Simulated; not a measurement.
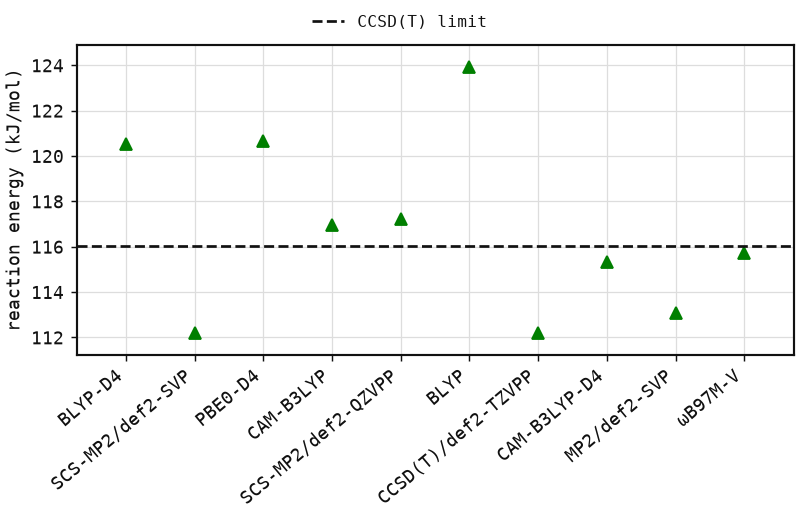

Electronic reaction energy of SiH₂S₂ (S[Si]S) [singlet] + C₂H₆ (CC) → C₂H₆SSi (CC[Si]S) [singlet] + H₂S (S) (SMILES in brackets) at several levels (functionals in def2-TZVPP unless a basis is named), isolated molecules at PBE0-D4 triple-zeta geometries, minima by their frequencies, no zero-point or thermal terms. The line is frozen-core CCSD(T) at the basis limit (scheme: direct). No dispersion term is added to CAM-B3LYP and BLYP. The distance of SCS-MP2/def2-SVP, SCS-MP2/def2-QZVPP, CCSD(T)/def2-TZVPP and MP2/def2-SVP to the limit includes basis error.

Q: What do zero-point energy and temperature add?

A: Zero-point change −12.7 kJ/mol; at 298.15 K and 1 bar the CCSD(T) limit plus thermal terms gives an enthalpy of reaction of 106.0 and a free energy of 102.3 kJ/mol (harmonic PBE0-D4 modes, ideal gas).

Q: Which level comes closest to the line (CCSD(T) limit), and which misses most?

A: Closest ωB97M-V (115.7 kJ/mol), against 116.0 kJ/mol; farthest BLYP (123.9 kJ/mol).

Known limits of this run: one conformer of each flexible molecule.
